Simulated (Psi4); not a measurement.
# Run report: CH$_{3}$FGeO, single-point calculation (part 1 of 2)

CH$_{3}$FGeO, computed with TPSSh/def2-SVP, UKS, dispersion D3(BJ) (Psi4 1.11).

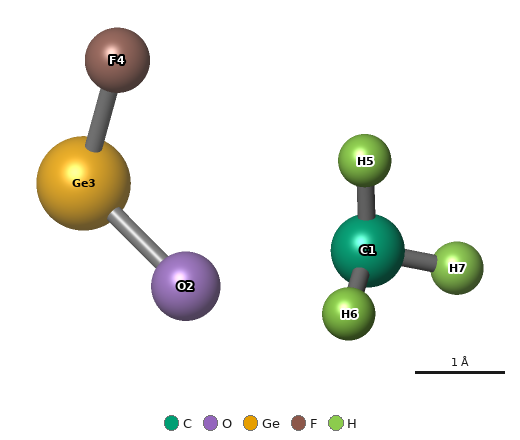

The structure (ball-and-stick view, seen at a tilt; atoms are numbered from 1 in the order of the input). Sticks mark near contacts. Bond lengths as drawn: C–H 1.09 Å, F–Ge 1.77 Å and Ge–O 1.76 Å.

## Input (calc.py)
```python
import psi4

psi4.set_memory(1600000000)
psi4.set_num_threads(1)
psi4.set_output_file('psi4.out', False)

geom = psi4.geometry("""
C     -1.605454     0.332258     1.675076
O      0.412400     0.624200    -0.671900
Ge     1.441700    -0.610700    -1.398400
F      0.967400    -1.990600    -0.400200
H     -1.649154    -0.691442     2.053976
H     -1.308654     1.001858     2.486776
H     -2.599354     0.629258     1.329876
symmetry c1
""")

psi4.set_options({
    'reference': 'uks',
    'guess_mix': True,
    'level_shift': 0.3,
    'level_shift_cutoff': 1e-09,
    'd_convergence': 1e-06,
    'maxiter': 150,
})

psi4.set_options({'reference': 'uhf', 'stability_analysis': 'follow', 'max_attempts': 5})
psi4.energy("scf/def2-SVP")
psi4.set_options({'reference': 'uks', 'stability_analysis': 'none', 'guess': 'read', 'guess_mix': False})

E, wfn = psi4.energy("tpssh-d3bj2b/def2-SVP", return_wfn=True)
print(f'tpssh-d3bj2b/def2-SVP energy: {E:.10f} Eh')
```

Launched with:
```bash
python calc.py
```

## Output
```
Psi4 1.11 release

   => Loading Basis Set <=

    Name: DEF2-SVP
    Role: ORBITAL
    Keyword: BASIS

         ---------------------------------------------------------
                                   SCF
                              UHF Reference
                        1 Threads,   1525 MiB Core
         ---------------------------------------------------------

  ==> Geometry <==

    Molecular point group: c1
    Full point group: C1

    Geometry (in Angstrom), charge = 0, multiplicity = 1:

       Center              X                  Y                   Z               Mass
    ------------   -----------------  -----------------  -----------------  -----------------
         C           -2.466218658838     0.881272442936     2.447269063289    12.000000000000
         O           -0.448364658838     1.173214442936     0.100293063289    15.994914619570
         GE           0.580935341162    -0.061685557064    -0.626206936711    73.921177761000
         F            0.106635341162    -1.441585557064     0.371993063289    18.998403162730
         H           -2.509918658838    -0.142427557064     2.826169063289     1.007825032230
         H           -2.169418658838     1.550872442936     3.258969063289     1.007825032230
         H           -3.460118658838     1.178272442936     2.102069063289     1.007825032230

  Running in c1 symmetry.

  Rotational constants: A =      0.26047  B =      0.06405  C =      0.05191 [cm^-1]
  Rotational constants: A =   7808.81663  B =   1920.24458  C =   1556.27656 [MHz]
  Nuclear repulsion =  242.105750581492430

  Charge       = 0
  Multiplicity = 1
  Electrons    = 58
  Nalpha       = 29
  Nbeta        = 29

  ==> Algorithm <==

  SCF Algorithm Type is DF.
  DIIS enabled.
  MOM disabled.
  Fractional occupation disabled.
  Guess Type is SAD.
  Energy threshold   = 1.00e-06
  Density threshold  = 1.00e-06
  Integral threshold = 1.00e-12

  ==> Primary Basis <==

  Basis Set: DEF2-SVP
    Blend: DEF2-SVP
    Number of shells: 39
    Number of basis functions: 89
    Number of Cartesian functions: 95
    Spherical Harmonics?: true
    Max angular momentum: 2

   => Loading Basis Set <=

    Name: (DEF2-SVP AUX)
    Role: JKFIT
    Keyword: DF_BASIS_SCF

  ==> Integral Setup <==

  DFHelper Memory: AOs need 0.033 GiB; user supplied 1.118 GiB.
  SCF_SUBTYPE=INCORE selected. In-core MEM_DF algorithm will be used.
  Using in-core AOs.

  ==> MemDFJK: Density-Fitted J/K Matrices <==

    J tasked:                   Yes
    K tasked:                   Yes
    wK tasked:                   No
    Memory [MiB]:              1144
    Algorithm:                 Core
    Schwarz Cutoff:           1E-12
    Mask sparsity (%):      10.6552
    Fitting Condition:        1E-10

   => Auxiliary Basis Set <=

  Basis Set: (DEF2-SVP AUX)
    Blend: DEF2-UNIVERSAL-JKFIT
    Number of shells: 153
    Number of basis functions: 549
    Number of Cartesian functions: 706
    Spherical Harmonics?: true
    Max angular momentum: 5

  Minimum eigenvalue in the overlap matrix is 1.7956449565E-02.
  Reciprocal condition number of the overlap matrix is 4.0307231109E-03.
    Using symmetric orthogonalization.

  ==> Pre-Iterations <==

  SCF Guess: Superposition of Atomic Densities via on-the-fly atomic UHF (no occupation information).

   -------------------------
    Irrep   Nso     Nmo
   -------------------------
     A         89      89
   -------------------------
    Total      89      89
   -------------------------

  ==> Iterations <==

                           Total Energy        Delta E     RMS |[F,P]|

   @DF-UHF iter SAD: -2283.01430423545207   -2.28301e+03   0.00000e+00
  Mixing beta HOMO/LUMO orbitals (29,30)
   @DF-UHF iter   1: -2287.68788082957190   -4.67358e+00   2.26735e-02 ADIIS/DIIS/SHIFT
   @DF-UHF iter   2: -2288.24884753936476   -5.60967e-01   1.41662e-02 ADIIS/DIIS/SHIFT
   @DF-UHF iter   3: -2288.55765341109463   -3.08806e-01   6.51973e-03 ADIIS/DIIS/SHIFT
   @DF-UHF iter   4: -2288.64657237305755   -8.89190e-02   1.31801e-03 ADIIS/DIIS/SHIFT
   @DF-UHF iter   5: -2288.67440557131931   -2.78332e-02   1.03531e-03 ADIIS/DIIS/SHIFT
   @DF-UHF iter   6: -2288.69605357646014   -2.16480e-02   1.00970e-03 ADIIS/DIIS/SHIFT
   @DF-UHF iter   7: -2288.72043945225505   -2.43859e-02   8.84506e-04 ADIIS/DIIS/SHIFT
   @DF-UHF iter   8: -2288.74481417824290   -2.43747e-02   6.67986e-04 ADIIS/DIIS/SHIFT
   @DF-UHF iter   9: -2288.75707352967765   -1.22594e-02   4.96122e-04 ADIIS/DIIS/SHIFT
   @DF-UHF iter  10: -2288.76041369468976   -3.34017e-03   4.66337e-04 ADIIS/DIIS/SHIFT
   @DF-UHF iter  11: -2288.76390387354741   -3.49018e-03   4.16351e-04 ADIIS/DIIS/SHIFT
   @DF-UHF iter  12: -2288.76684360595573   -2.93973e-03   3.28306e-04 ADIIS/DIIS/SHIFT
   @DF-UHF iter  13: -2288.77000130055012   -3.15769e-03   2.84887e-04 ADIIS/DIIS/SHIFT
   @DF-UHF iter  14: -2288.77361890245857   -3.61760e-03   2.61210e-04 ADIIS/DIIS/SHIFT
   @DF-UHF iter  15: -2288.77602883684813   -2.40993e-03   1.86915e-04 ADIIS/DIIS/SHIFT
   @DF-UHF iter  16: -2288.77786058977927   -1.83175e-03   1.57238e-04 ADIIS/DIIS/SHIFT
   @DF-UHF iter  17: -2288.78043418374227   -2.57359e-03   1.80620e-04 ADIIS/DIIS/SHIFT
   @DF-UHF iter  18: -2288.78098901708972   -5.54833e-04   1.84631e-04 ADIIS/DIIS/SHIFT
   @DF-UHF iter  19: -2288.78136980752606   -3.80790e-04   8.74806e-05 DIIS/SHIFT
   @DF-UHF iter  20: -2288.78169052544399   -3.20718e-04   9.61175e-05 DIIS/SHIFT
   @DF-UHF iter  21: -2288.78180284435939   -1.12319e-04   3.23314e-05 DIIS/SHIFT
   @DF-UHF iter  22: -2288.78183568613576   -3.28418e-05   3.82479e-05 DIIS/SHIFT
   @DF-UHF iter  23: -2288.78185018301838   -1.44969e-05   1.49199e-05 DIIS/SHIFT
   @DF-UHF iter  24: -2288.78185309427909   -2.91126e-06   9.22280e-06 DIIS/SHIFT
   @DF-UHF iter  25: -2288.78185433547742   -1.24120e-06   5.18223e-06 DIIS/SHIFT
   @DF-UHF iter  26: -2288.78185501289954   -6.77422e-07   2.77467e-06 DIIS/SHIFT
   @DF-UHF iter  27: -2288.78185525772869   -2.44829e-07   1.72934e-06 DIIS/SHIFT
   @DF-UHF iter  28: -2288.78185535350167   -9.57730e-08   1.03427e-06 DIIS/SHIFT
   @DF-UHF iter  29: -2288.78185538394200   -3.04403e-08   5.35606e-07 DIIS/SHIFT
  Energy and wave function converged.

    Wavefunction stable under totally symmetric rotations.
    Lowest totally symmetric eigenvalue: 0.015614
    Lowest UHF->UHF stability eigenvalues:
       A 0.015614

    Stability analysis over.

  ==> Post-Iterations <==

   @Spin Contamination Metric:   1.008542242E+00
   @S^2 Expected:                0.000000000E+00
   @S^2 Observed:                1.008542242E+00
   @S   Expected:                0.000000000E+00
   @S   Observed:                0.000000000E+00

    Orbital Energies [Eh]
    ---------------------

    Alpha Occupied:

       1A   -405.259057     2A    -52.184473     3A    -46.285501
       4A    -46.284031     5A    -46.283610     6A    -26.254432
       7A    -20.585678     8A    -11.243148     9A     -7.245180
      10A     -5.222882    11A     -5.220019    12A     -5.216467
      13A     -1.703425    14A     -1.699075    15A     -1.696351
      16A     -1.691717    17A     -1.686710    18A     -1.503418
      19A     -1.180118    20A     -0.929608    21A     -0.713149
      22A     -0.630770    23A     -0.623125    24A     -0.577118
      25A     -0.552712    26A     -0.551190    27A     -0.508234
      28A     -0.418814    29A     -0.408282

    Alpha Virtual:

      30A      0.333753    31A      0.347696    32A      0.474536
      33A      0.501101    34A      0.512514    35A      0.573373
      36A      0.575408    37A      0.579617    38A      0.777954
      39A      0.816042    40A      0.829039    41A      0.883982
      42A      0.901333    43A      0.905473    44A      0.909189
      45A      0.958674    46A      0.991238    47A      1.020181
      48A      1.089068    49A      1.191225    50A      1.204685
      51A      1.220678    52A      1.224121    53A      1.585357
      54A      1.595749    55A      1.699820    56A      1.702609
      57A      1.741131    58A      1.842871    59A      1.881395
      60A      1.889540    61A      1.927905    62A      2.106146
      63A      2.112297    64A      2.248686    65A      2.250800
      66A      2.319447    67A      2.538692    68A      2.543629
      69A      2.789688    70A      2.917237    71A      2.954555
      72A      3.005566    73A      3.017473    74A      3.041375
      75A      3.044803    76A      3.071818    77A      3.318618
      78A      3.323361    79A      3.330559    80A      3.334737
      81A      3.384619    82A      3.559968    83A      3.563011
      84A      3.762184    85A      3.790955    86A      3.794499
      87A      3.824076    88A      3.885576    89A      4.148069

    Beta Occupied:

       1A   -405.258951     2A    -52.184684     3A    -46.285409
       4A    -46.284292     5A    -46.283484     6A    -26.256015
       7A    -20.626483     8A    -11.215591     9A     -7.245323
      10A     -5.222844    11A     -5.219881    12A     -5.216315
      13A     -1.704027    14A     -1.700682    15A     -1.696098
      16A     -1.691728    17A     -1.688045    18A     -1.508481
      19A     -1.336138    20A     -0.850998    21A     -0.728846
      22A     -0.669166    23A     -0.637157    24A     -0.624484
      25A     -0.592831    26A     -0.562504    27A     -0.533629
      28A     -0.531843    29A     -0.414395

    Beta Virtual:

      30A      0.329857    31A      0.423497    32A      0.436058
      33A      0.483157    34A      0.519003    35A      0.577873
      36A      0.588195    37A      0.590170    38A      0.779884
      39A      0.822155    40A      0.826378    41A      0.886914
      42A      0.898582    43A      0.916009    44A      0.920868
      45A      0.942696    46A      0.989415    47A      1.090118
      48A      1.133052    49A      1.189508    50A      1.221798
      51A      1.242541    52A      1.245194    53A      1.537800
      54A      1.568736    55A      1.627636    56A      1.735207
      57A      1.738182    58A      1.813261    59A      1.878517
      60A      1.880712    61A      1.916968    62A      2.109553
      63A      2.159462    64A      2.252187    65A      2.254449
      66A      2.315048    67A      2.573113    68A      2.578125
      69A      2.827171    70A      2.906619    71A      2.952023
      72A      3.001242    73A      3.017883    74A      3.065282
      75A      3.071113    76A      3.075861    77A      3.206196
      78A      3.209937    79A      3.283280    80A      3.310823
      81A      3.340774    82A      3.578715    83A      3.581817
      84A      3.727697    85A      3.790679    86A      3.793669
      87A      3.821269    88A      3.876560    89A      4.143328

    Final Occupation by Irrep:
              A
    DOCC [    29 ]
    SOCC [     0 ]
    NA   [    29 ]
    NB   [    29 ]

  @DF-UHF Final Energy: -2288.78185538394200

   => Energetics <=

    Nuclear Repulsion Energy =            242.1057505814924298
    One-Electron Energy =               -3672.6465528737949171
    Two-Electron Energy =                1141.7589469083607128
    Total Energy =                      -2288.7818553839415472

  UHF NO Occupations:
  HONO-2 :   27  A 1.9981725
  HONO-1 :   28  A 1.9981628
  HONO-0 :   29  A 1.1002376
  LUNO+0 :   30  A 0.8997624
  LUNO+1 :   31  A 0.0018372
  LUNO+2 :   32  A 0.0018275
  LUNO+3 :   33  A 0.0015280

Computation Completed

Properties will be evaluated at   0.000000,   0.000000,   0.000000 [a0]

Properties computed using the SCF density matrix

 Multipole Moments:

 ------------------------------------------------------------------------------------
     Multipole            Electronic (a.u.)      Nuclear  (a.u.)        Total (a.u.)
 ------------------------------------------------------------------------------------

 L = 1.  Multiply by 2.5417464519 to convert [e a0] to [Debye]
 Dipole X            :         13.5710482          -13.1790184            0.3920298
 Dipole Y            :         -4.2099880            4.3687817            0.1587936
 Dipole Z            :        -13.6858904           13.1949780           -0.4909124
 Magnitude           :                                                    0.6479952

 ------------------------------------------------------------------------------------

	total time  =          4 seconds =       0.07 minutes

   => Loading Basis Set <=

    Name: DEF2-SVP
    Role: ORBITAL
    Keyword: BASIS

   => TPSSH-D3(BJ): Empirical Dispersion <=

        s6 =       1.000000
        s8 =       2.238200
        a1 =       0.452900
        a2 =       4.655000

         ---------------------------------------------------------
                                   SCF
                              UKS Reference
                        1 Threads,   1525 MiB Core
         ---------------------------------------------------------

  ==> Geometry <==

    Molecular point group: c1
    Full point group: C1

    Geometry (in Angstrom), charge = 0, multiplicity = 1:
```

The Psi4 run behind this (7 atoms in its input) took 65 s of wall time on one thread of Intel Xeon Platinum 8259CL (Skylake/Cascade Lake). The host was shared with other jobs.
